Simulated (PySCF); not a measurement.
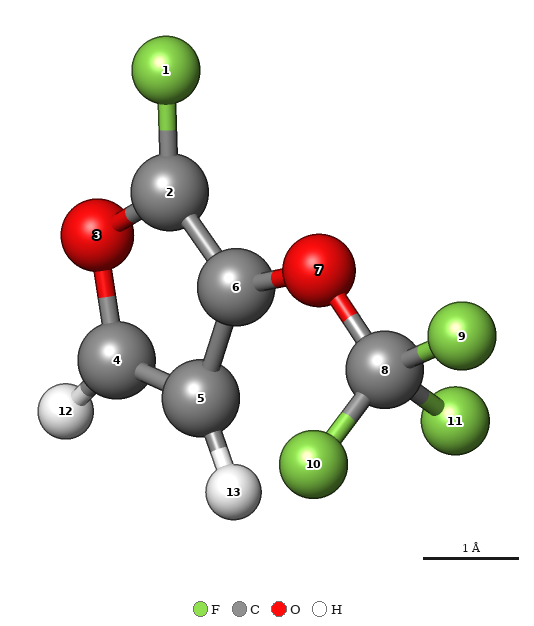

Figure 1. The structure as given in the input (ball-and-stick view, seen at a tilt; atoms are numbered from 1 in the order of the input). Bond lengths as drawn: C–C 1.36 to 1.42 Å, C–F 1.32 to 1.34 Å, C–H 1.07 Å and C–O 1.32 to 1.39 Å.

# Excited-state calculation of C5H2F4O2

- system: C5H2F4O2, SMILES Fc1occc1OC(F)(F)F
- method: TDDFT WP04/def2-SVPD, vertical, IEF-PCM chloroform (non-equilibrium linear response), core orbitals frozen in the response (PySCF 2.14.0)

The geometry comes from this level: GFN2-xTB. It belongs to a series of runs on one base structure; here: solvent chloroform; WP04/def2-SVPD; 25 states; aux def2-qzvpp-jkfit.

### The input
```
{"job": {"kind": "uv", "xc": "WP04", "basis": "def2-SVPD", "solvent": "chloroform", "nstates": 25, "ntriplets": 0, "tda": false, "scf": {"aux": "def2-qzvpp-jkfit"}}, "charge": 0, "multiplicity": 1}
F     -1.131180     2.598671     0.714531
C     -1.137316     1.327083     0.360472
O     -2.320829     0.751499     0.154641
C     -2.076155    -0.526844    -0.187383
C     -0.740030    -0.780763    -0.201034
C     -0.115776     0.443611     0.161050
O      1.229294     0.760774     0.308027
C      2.109303    -0.167860    -0.030109
F      3.330706     0.318653     0.118216
F      2.033828    -1.282573     0.716512
F      1.997377    -0.583135    -1.302448
H     -2.922018    -1.149852    -0.394274
H     -0.261592    -1.708778    -0.435929
```

The first line tells a small driver script what to run in PySCF; the rest is the geometry in Å.

Machine: 1 CPU thread, shared host.

Launch command:
```bash
OMP_NUM_THREADS=1 python <driver script> task.json out
```

### What the program printed
```
final grid: 135616 points
cycle   1  E = -754.5218714477  dE =  2.418e+00  |g| = 1.564e+00  |ddm| = 7.574e+00
cycle   2  E = -753.8936907153  dE =  6.282e-01  |g| = 2.515e+00  |ddm| = 3.915e+00
cycle   3  E = -754.9171414757  dE = -1.023e+00  |g| = 1.949e-01  |ddm| = 2.561e+00
cycle   4  E = -754.9215654991  dE = -4.424e-03  |g| = 1.403e-01  |ddm| = 4.248e-01
cycle   5  E = -754.9258886571  dE = -4.323e-03  |g| = 2.863e-02  |ddm| = 2.021e-01
cycle   6  E = -754.9260703110  dE = -1.817e-04  |g| = 7.321e-03  |ddm| = 5.595e-02
cycle   7  E = -754.9260797271  dE = -9.416e-06  |g| = 2.919e-03  |ddm| = 1.310e-02
cycle   8  E = -754.9260814697  dE = -1.743e-06  |g| = 4.963e-04  |ddm| = 3.982e-03
cycle   9  E = -754.9260815113  dE = -4.163e-08  |g| = 2.634e-04  |ddm| = 9.980e-04
cycle  10  E = -754.9260815264  dE = -1.508e-08  |g| = 5.619e-05  |ddm| = 4.027e-04
cycle  11  E = -754.9260815269  dE = -5.259e-10  |g| = 2.068e-05  |ddm| = 9.849e-05
converged SCF energy = -754.9260815269

Static polarisability (au): isotropic 74.248, principal 50.985 81.041 90.719

Singlet excitations
state   eV       nm        f      main configurations
  1   5.9899    207.0   0.15532   H->L 0.92
  2   6.6238    187.2   0.00432   H->L+2 0.96
  3   6.6790    185.6   0.02761   H-1->L 0.47, H->L+1 0.44
  4   7.3191    169.4   0.00767   H->L+3 0.96
  5   7.7182    160.6   0.00576   H->L+4 0.94
  6   8.0393    154.2   0.63948   H->L+1 0.45, H-1->L 0.43
  7   8.1490    152.1   0.00929   H-1->L+2 0.95
  8   8.2086    151.0   0.00535   H->L+5 0.94
  9   8.5782    144.5   0.10801   H-1->L+1 0.92
 10   8.7419    141.8   0.00028   H->L+6 0.93
 11   8.8519    140.1   0.00363   H-1->L+3 0.62, H->L+8 0.27
 12   8.8673    139.8   0.01456   H->L+8 0.41, H->L+7 0.40
 13   8.8765    139.7   0.01563   H->L+7 0.43, H-1->L+3 0.27, H->L+8 0.21
 14   9.0656    136.8   0.00228   H-2->L 0.67, H->L+9 0.12
 15   9.1011    136.2   0.00183   H->L+9 0.51, H-2->L 0.24, H->L+10 0.17
 16   9.1667    135.3   0.00003   H->L+10 0.54, H->L+9 0.25, H-1->L+4 0.11
 17   9.2229    134.4   0.00594   H-1->L+4 0.82, H->L+9 0.09
 18   9.4592    131.1   0.00597   H->L+11 0.86
 19   9.7180    127.6   0.01023   H-1->L+5 0.91
 20   9.7735    126.9   0.00136   H-4->L 0.73, H-3->L 0.13
 21   9.8054    126.4   0.00009   H->L+12 0.88
 22   9.9499    124.6   0.00201   H->L+13 0.93
 23  10.0943    122.8   0.00032   H->L+14 0.93
 24  10.0956    122.8   0.04703   H-3->L 0.75, H-4->L 0.13
 25  10.2582    120.9   0.02962   H-1->L+6 0.96
```

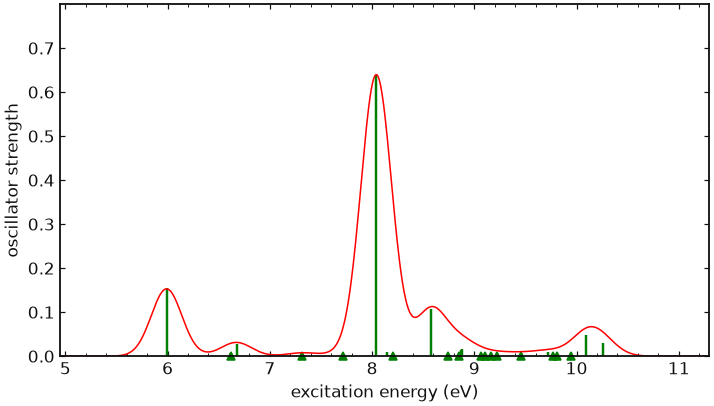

Figure 2. Computed excitations as sticks (degenerate states added up, dark ones marked on the axis), with a Gaussian envelope of 0.35 eV full width at half maximum, scaled to the tallest. Of the 25 states the lowest lies at 5.99 eV (f = 0.155); the strongest line is at 8.04 eV, or 154 nm (f = 0.639).

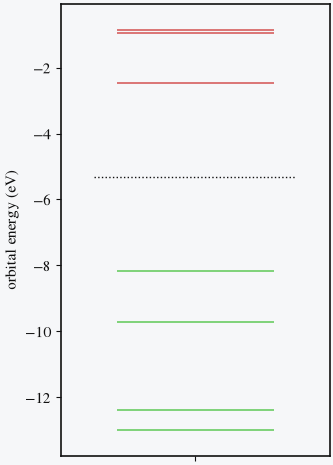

Figure 3. Orbital energies near the frontier; the dotted line parts filled from empty levels, and levels within 0.02 eV of each other stand side by side. Highest filled −8.18 eV, lowest empty −2.45 eV, 5.73 eV apart.

### Results in brief

```csv
quantity,value
outcome,converged
total energy,−754.926082 hartree
HOMO,−8.18 eV
LUMO,−2.45 eV
dipole moment,2.90 D
mean polarisability,74.25 a.u.
lowest excitation,5.99 eV
wall time,85 s
peak memory,1.1 GiB
```

Settings noted for this run: solvent chloroform; WP04/def2-SVPD; 25 states; aux def2-qzvpp-jkfit.

Hardware: one thread of Intel Xeon Platinum 8488C. The machine was shared with other jobs.
